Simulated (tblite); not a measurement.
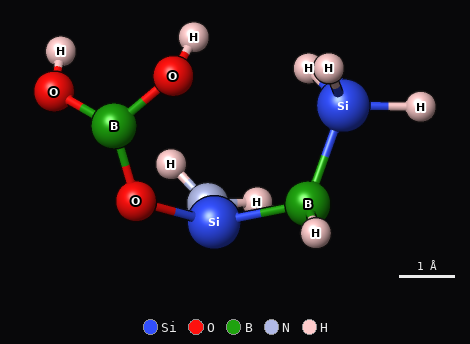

Figure 1. The structure as given in the input (ball-and-stick view, seen at a tilt).

Run report: B$_{2}$Si$_{2}$NH$_{8}$O$_{3}$, geometry relaxation (part 1 of 2)

System: B$_{2}$Si$_{2}$NH$_{8}$O$_{3}$, multiplicity 2, SMILES N[Si](B[SiH3])OB(O)O.
Method: GFN2-xTB geometry optimisation, gas phase (tblite 0.8.0).

Input file:
```
{"job": {"kind": "relax", "xc": "GFN2-xTB", "basis": "xTB"}, "charge": 0, "multiplicity": 2}
Si    -0.028999     0.786465    -0.410183
O      0.933396     0.967514     1.072016
B      0.404792     0.736226     2.450398
O      0.739348    -0.608424     3.084775
O     -0.962066     1.261233     2.733979
N     -0.370444    -0.906691    -0.927199
B     -1.457545     2.089942    -0.674319
Si    -3.123504     1.701829     0.218753
H      0.104585    -1.292623     3.271037
H     -1.766360     0.729303     2.795246
H     -0.351550    -1.610760    -0.181171
H     -1.141978    -1.004310    -1.623350
H     -1.104650     3.201995    -0.656844
H     -3.202882     0.313459     0.535659
H     -3.213161     2.462464     1.416427
H     -4.225189     2.037506    -0.657563
```

The first line tells a small driver script what to run in tblite; the rest is the geometry in Å.

Hardware: 1 CPU thread, shared host.

Command:
```bash
OMP_NUM_THREADS=1 python <driver script> task.json out
```

Log:
```
step      E/eV     max force
  0    -684.30931    4.520
  1    -685.06100    3.553
  2    -685.96231    1.536
  3    -686.14416    1.403
  4    -686.24730    0.776
  5    -686.32026    1.065
  6    -686.50200    1.339
  7    -686.56504    1.130
  8    -686.66814    0.562
  9    -686.71597    0.540
 10    -686.78781    0.632
 11    -686.84866    0.643
 12    -686.89713    0.416
 13    -686.92556    0.543
 14    -686.89972    1.451
 15    -686.95527    0.412
 16    -686.96525    0.351
 17    -686.98811    0.477
 18    -686.99785    0.346
 19    -687.01630    0.284
 20    -687.02646    0.204
 21    -687.03375    0.203
 22    -687.04067    0.298
 23    -687.04777    0.207
 24    -687.05464    0.224
 25    -687.06087    0.251
 26    -687.06758    0.265
 27    -687.07523    0.238
 28    -687.08329    0.208
 29    -687.09013    0.232
 30    -687.09632    0.233
 31    -687.10467    0.315
 32    -687.11827    0.365
 33    -687.13670    0.362
 34    -687.15554    0.364
 35    -687.17253    0.314
 36    -687.18698    0.303
 37    -687.19899    0.420
 38    -687.20996    0.675
 39    -687.22417    0.280
 40    -687.23714    0.270
 41    -687.24474    0.396
 42    -687.25370    0.335
 43    -687.26159    0.427
 44    -687.26951    0.375
 45    -687.27824    0.211
 46    -687.28667    0.336
 47    -687.29139    0.429
 48    -687.29798    0.234
 49    -687.30263    0.205
 50    -687.30676    0.203
 51    -687.31324    0.187
 52    -687.31843    0.188
 53    -687.32265    0.217
 54    -687.32677    0.168
 55    -687.32992    0.132
 56    -687.33302    0.138
 57    -687.33628    0.127
 58    -687.34018    0.140
 59    -687.34399    0.156
 60    -687.34752    0.160
 61    -687.35045    0.169
 62    -687.35356    0.193
 63    -687.35656    0.126
 64    -687.36106    0.136
 65    -687.36400    0.151
 66    -687.36973    0.200
 67    -687.37461    0.191
 68    -687.38027    0.157
 69    -687.38593    0.182
 70    -687.39191    0.199
 71    -687.39701    0.203
 72    -687.40195    0.193
 73    -687.40650    0.188
 74    -687.41119    0.423
 75    -687.41768    0.294
 76    -687.42759    0.216
 77    -687.43381    0.357
 78    -687.44008    0.285
 79    -687.44647    0.298
 80    -687.45406    0.249
 81    -687.46227    0.297
 82    -687.47445    0.334
 83    -687.48855    0.359
 84    -687.50250    0.399
 85    -687.51730    0.437
 86    -687.52892    0.267
 87    -687.54311    0.439
 88    -687.55066    0.603
 89    -687.56487    0.435
 90    -687.57885    0.500
 91    -687.59016    0.249
 92    -687.59996    0.242
 93    -687.61209    0.255
 94    -687.62423    0.319
 95    -687.63228    0.236
 96    -687.64084    0.188
 97    -687.64740    0.175
 98    -687.65063    0.132
 99    -687.65372    0.138
100    -687.65653    0.123
101    -687.65906    0.137
102    -687.66339    0.198
103    -687.66903    0.238
104    -687.67620    0.269
105    -687.68503    0.233
106    -687.69164    0.180
107    -687.69704    0.161
108    -687.70082    0.212
109    -687.70398    0.219
110    -687.70720    0.138
111    -687.71075    0.118
112    -687.71222    0.101
113    -687.71361    0.121
114    -687.71518    0.104
115    -687.71673    0.105
116    -687.71840    0.116
117    -687.72046    0.099
118    -687.72208    0.109
119    -687.72399    0.110
120    -687.72564    0.114
121    -687.72747    0.104
122    -687.72977    0.139
123    -687.73252    0.173
124    -687.73537    0.129
125    -687.73786    0.123
126    -687.74005    0.135
127    -687.74271    0.169
128    -687.74582    0.213
129    -687.74916    0.186
130    -687.75141    0.116
131    -687.75327    0.122
132    -687.75480    0.115
133    -687.75684    0.098
134    -687.75834    0.108
135    -687.75937    0.058
136    -687.76026    0.066
137    -687.76124    0.066
138    -687.76224    0.072
139    -687.76313    0.078
140    -687.76387    0.068
141    -687.76468    0.078
142    -687.76552    0.089
143    -687.76638    0.075
144    -687.76704    0.066
145    -687.76747    0.055
146    -687.76774    0.052
147    -687.76793    0.042
148    -687.76808    0.042
149    -687.76826    0.051
150    -687.76844    0.041
151    -687.76859    0.027
152    -687.76865    0.022
153    -687.76870    0.018
154    -687.76875    0.022
155    -687.76881    0.022
156    -687.76887    0.018
157    -687.76894    0.019
158    -687.76902    0.027
159    -687.76911    0.033
160    -687.76920    0.028
161    -687.76927    0.019
162    -687.76933    0.017
163    -687.76937    0.016
164    -687.76942    0.015
165    -687.76948    0.023
166    -687.76957    0.029
167    -687.76972    0.031
168    -687.76991    0.033
169    -687.77011    0.029
170    -687.77029    0.038
171    -687.77047    0.038
172    -687.77066    0.033
173    -687.77081    0.025
174    -687.77091    0.025
175    -687.77101    0.027
176    -687.77111    0.027
177    -687.77119    0.018
178    -687.77125    0.015
179    -687.77128    0.013
180    -687.77131    0.021
181    -687.77136    0.025
182    -687.77143    0.028
183    -687.77152    0.030
184    -687.77161    0.022
185    -687.77170    0.028
186    -687.77181    0.034
187    -687.77195    0.039
188    -687.77214    0.044
189    -687.77236    0.051
190    -687.77259    0.060
191    -687.77286    0.070
192    -687.77326    0.071
193    -687.77361    0.054
194    -687.77409    0.058
195    -687.77438    0.046
196    -687.77478    0.045
197    -687.77499    0.044
198    -687.77541    0.052
199    -687.77575    0.064
200    -687.77621    0.076
201    -687.77621    0.076
202    -687.78469    0.159
203    -687.78884    0.409
204    -687.79241    0.178
205    -687.79798    0.111
206    -687.80223    0.286
207    -687.80655    0.246
208    -687.81010    0.239
209    -687.81410    0.189
210    -687.81657    0.138
211    -687.81835    0.337
212    -687.82152    0.156
213    -687.81338    0.452
214    -687.81902    0.308
215    -687.82328    0.152
216    -687.82447    0.160
217    -687.82454    0.153
218    -687.82491    0.175
219    -687.82499    0.105
220    -687.82581    0.062
221    -687.82596    0.030
222    -687.82614    0.032
223    -687.82625    0.025
224    -687.82631    0.021
225    -687.82633    0.011
226    -687.82633    0.014
227    -687.82634    0.005
```

Trajectory as extended XYZ (Å, eV, eV/Å), 14 of the 27 frames kept, from step=0 to step=227:
```
16
Properties=species:S:1:pos:R:3:forces:R:3 step=0 energy=-684.30931
Si   -0.0290    0.7865   -0.4102   -0.6080  -0.3080   1.2420
O     0.9334    0.9675    1.0720   -1.8700  -0.7380   1.6830
B     0.4048    0.7362    2.4504   -2.5190  -3.0420  -2.1980
O     0.7393   -0.6084    3.0848    0.4540   2.9290  -1.4440
O    -0.9621    1.2612    2.7340    2.3790  -0.3560  -0.6790
N    -0.3704   -0.9067   -0.9272   -0.0700   1.1910   0.5110
B    -1.4575    2.0899   -0.6743    1.7920  -0.4210   0.6090
Si   -3.1235    1.7018    0.2188    0.6910   0.3370  -1.3240
H     0.1046   -1.2926    3.2710   -0.4210   0.5340   0.1330
H    -1.7664    0.7293    2.7952    0.9210  -0.0270   0.2200
H    -0.3516   -1.6108   -0.1812   -0.1890   0.2070  -0.7410
H    -1.1420   -1.0043   -1.6234    1.0190  -0.0920   1.0960
H    -1.1047    3.2020   -0.6568   -0.0690   0.3700  -0.3410
H    -3.2029    0.3135    0.5357   -0.3750  -1.1050   0.3910
H    -3.2132    2.4625    1.4164   -0.3610   0.4700   0.9020
H    -4.2252    2.0375   -0.6576   -0.7750   0.0500  -0.0600
16
Properties=species:S:1:pos:R:3:forces:R:3 step=18 energy=-686.99785
Si   -0.1407    0.8734   -0.3057   -0.0770  -0.0530   0.0460
O     0.8519    0.6511    1.0108   -0.1200  -0.0760  -0.2690
B     0.2076    0.3218    2.1466    0.0440   0.0130  -0.0740
O     0.6469   -0.7438    2.8546    0.0050  -0.0740   0.3380
O    -0.9203    1.0325    2.4224   -0.1500  -0.0210   0.2800
N    -0.3946   -0.7670   -0.7662    0.0350  -0.0490  -0.1010
B    -1.3598    2.2923   -0.5286    0.3200  -0.0250  -0.0450
Si   -3.1164    1.7914    0.1361   -0.0160   0.0230   0.1460
H     0.1763   -0.9597    3.6622    0.0840   0.0480  -0.1050
H    -1.4743    0.8093    3.1712    0.1160  -0.0030  -0.0090
H    -0.1875   -1.5588   -0.1721    0.0640   0.0780   0.0130
H    -0.9207   -1.0442   -1.5784    0.0030   0.0540  -0.0040
H    -1.0605    3.3781   -0.8625   -0.0890   0.0300  -0.0240
H    -3.2686    0.3541    0.4677    0.0250  -0.1210   0.0050
H    -3.4625    2.4294    1.4314   -0.0740   0.0410  -0.0110
H    -4.3431    2.0054   -0.6420   -0.1700   0.1350  -0.1860
16
Properties=species:S:1:pos:R:3:forces:R:3 step=36 energy=-687.18698
Si   -0.3396    0.7418   -0.2875   -0.1870  -0.0140  -0.2380
O     0.5564    0.3405    1.0382   -0.1470   0.0840  -0.0540
B     0.1639    0.2237    2.3075    0.1040  -0.0980  -0.0640
O     0.8996   -0.6027    3.0998    0.0090  -0.0460   0.0370
O    -0.9609    0.8725    2.7395    0.1140  -0.0770  -0.0330
N    -0.3642   -0.8275   -1.0181    0.0100   0.1610   0.0780
B    -1.3790    2.3033   -0.4884    0.0210  -0.0670   0.0480
Si   -3.2236    1.9529    0.0686   -0.0340  -0.1130   0.0660
H     0.5360   -0.7910    3.9610    0.0550   0.0240   0.1740
H    -1.1829    0.7573    3.6624   -0.0700   0.0540  -0.0170
H     0.0421   -1.6449   -0.5736   -0.0780   0.1110  -0.0630
H    -0.9072   -1.0623   -1.8376    0.1490   0.1010   0.1320
H    -1.0756    3.3495   -0.9513    0.0820  -0.2250   0.0800
H    -3.4531    0.5073    0.3114   -0.0250  -0.1460   0.0120
H    -3.7850    2.5119    1.3295    0.0700   0.1180  -0.1300
H    -4.2933    2.2329   -0.9139   -0.0740   0.1350  -0.0270
16
Properties=species:S:1:pos:R:3:forces:R:3 step=54 energy=-687.32677
Si   -0.5567    0.5179   -0.1564    0.0100  -0.0310  -0.0290
O     0.0901   -0.1646    1.1861    0.0750   0.0360   0.0090
B     0.0976   -0.0027    2.5098   -0.0350   0.0300  -0.1040
O     1.1617   -0.4818    3.2161   -0.0540   0.0110   0.0100
O    -0.9644    0.6435    3.0734   -0.0190  -0.0100   0.1010
N    -0.2801   -0.8091   -1.2069    0.0680  -0.0120   0.0320
B    -1.4794    2.1344   -0.3847   -0.0520  -0.0630  -0.0110
Si   -3.4014    2.0597   -0.0531   -0.0650  -0.0180   0.0680
H     1.1433   -0.3600    4.1654   -0.0080  -0.0110  -0.0770
H    -0.9722    0.7423    4.0244   -0.0130   0.0120  -0.0040
H     0.2446   -1.6386   -0.9607   -0.0510   0.0240  -0.0600
H    -0.6509   -0.8216   -2.1421    0.1130  -0.0620   0.0200
H    -1.0251    3.0641   -0.9443    0.0540   0.0170  -0.0390
H    -3.8849    0.6715    0.1516   -0.0540  -0.0470   0.0170
H    -3.9902    2.7677    1.1012   -0.0120   0.0970   0.1360
H    -4.2982    2.5423   -1.1320    0.0420   0.0260  -0.0680
16
Properties=species:S:1:pos:R:3:forces:R:3 step=72 energy=-687.40195
Si   -0.6078    0.3914   -0.2091   -0.1160  -0.0020   0.0230
O    -0.0500   -0.2775    1.1725   -0.0700  -0.0200   0.0630
B     0.0075   -0.0466    2.4789    0.0320   0.0630   0.0280
O     1.1467   -0.4198    3.1275    0.0910  -0.0920  -0.0020
O    -1.0321    0.5729    3.1120   -0.0600  -0.0400  -0.0240
N    -0.0270   -0.8373   -1.2545    0.0500  -0.0470  -0.0240
B    -1.5929    1.9809   -0.3622   -0.0990  -0.0170  -0.1220
Si   -3.5022    2.1266    0.0710    0.0650   0.1660   0.0740
H     1.1929   -0.2389    4.0636    0.0000  -0.0070   0.0630
H    -0.9441    0.6917    4.0569   -0.0500   0.0310  -0.0240
H     0.4263   -1.6747   -0.9188    0.1010   0.0160   0.0230
H    -0.1277   -0.8272   -2.2536   -0.0370   0.0460  -0.0330
H    -1.1676    2.8282   -1.0679   -0.0050   0.0290  -0.0590
H    -4.2450    0.8728    0.3182    0.0330  -0.0880   0.0090
H    -3.9944    2.9911    1.1741    0.1090  -0.0100   0.0520
H    -4.2487    2.7316   -1.0608   -0.0430  -0.0290  -0.0460
```

Cost: the GFN2-xTB geometry optimisation behind this (16 atoms in its input) took 16 s (wall time) on one thread of AMD EPYC 7R43. The machine was shared with other jobs, which can slow a run.
